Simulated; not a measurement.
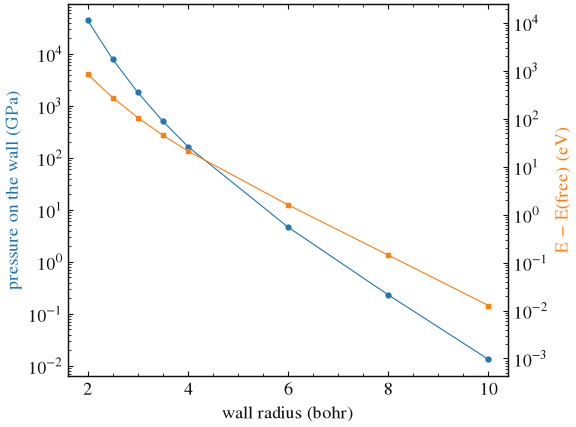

The neutral livermorium atom; electrons: [Rn] 5f14 6d10 7s2 7p4 (high spin). It is put inside a hard spherical wall of varying radius. All numbers are computed, not measured: scalar-relativistic Kohn-Sham, PBE, spin-polarised, spherical densities, finite nucleus (the in-house radial solver). The plot shows the pressure on the wall (left axis) and the energy above the free species (right axis).

> Read the pressure and the energy cost of confinement.

The pressure grows from 0.013 GPa at 10 bohr through 170 GPa at 4 bohr to 44000 GPa at 2 bohr, and the energy above the free species from 0.0127 eV through 21.4 eV to 846.2 eV. The pressure is −dE/dV with V = 4πR³/3.

Cost: 10 timed runs behind this took 0.45 to 0.51 s of wall time each (median 0.47 s), on one thread (processor not recorded).
